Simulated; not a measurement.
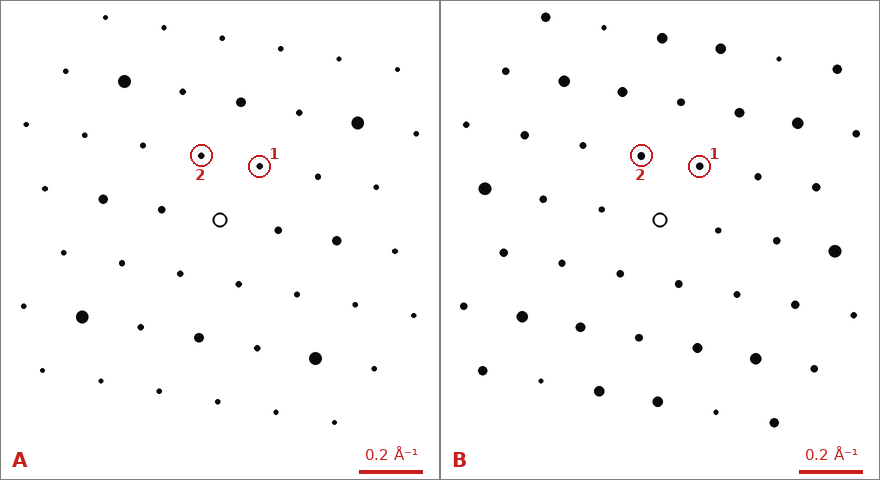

Kinematic electron diffraction patterns (120 kV, B = 0.5 Å², same scale) along [010] of the run's own cell, for the start and the end of one relaxation of Al2IrAu4 with DFT, PAW plane waves, lda. k mesh 5×5×5. The start is a generated model structure, and the relaxation ends in the nearest stationary point of its symmetry, not necessarily the ground state. Spot 1 is -1 0 -1 and spot 2 is -1 0 0 in both.

Start structure:

```
CELL_PARAMETERS angstrom
0.00000 5.20283 0.00000
5.20283 0.00000 0.00000
2.60141 2.60141 -5.24702
ATOMIC_POSITIONS crystal
Al 0.75000 0.25000 0.50000
Au 0.37500 0.37500 0.75000
Au 0.62500 0.12500 0.25000
Au 0.87500 0.87500 0.75000
Au 0.12500 0.62500 0.25000
Ir 0.00000 0.00000 0.00000
Al 0.50000 0.50000 0.00000
```

Q: Which pattern belongs to the start structure, and which to the relaxed one?

A: A is the start: its cell gives d(1) = 4.661 Å, d(2) = 4.661 Å and an angle of 52.7°. The spot positions hardly differ, so the intensities decide: those computed from the start structure match A, and B is the relaxed structure.

Q: Name reflections whose intensity changes strongly on relaxation.

A: 0 0 3 goes from 2.9 to 100 % of the strongest spot; 3 0 1 goes from 1.7 to 48 % of the strongest spot; 1 0 -2 goes from 2.1 to 18 % of the strongest spot.

Q: What did the relaxation do to the structure and the energy?

A: The cell was held fixed; with the mean shift removed, the atoms moved by up to 0.55 Å relative to the cell; the space group stayed I-4 (No. 82); the free energy fell by 780 meV an atom.

The run behind this (7 atoms in its input) took 1.7 min (wall time) on 2 threads of Arm Neoverse V1. Launch command: `dft run input.yaml --threads 2 --pin off --max-ram 3584MiB --backend cpu --events-out ev --progress --plain --runs-dir out`. The host was shared with other jobs. The program was a development build.
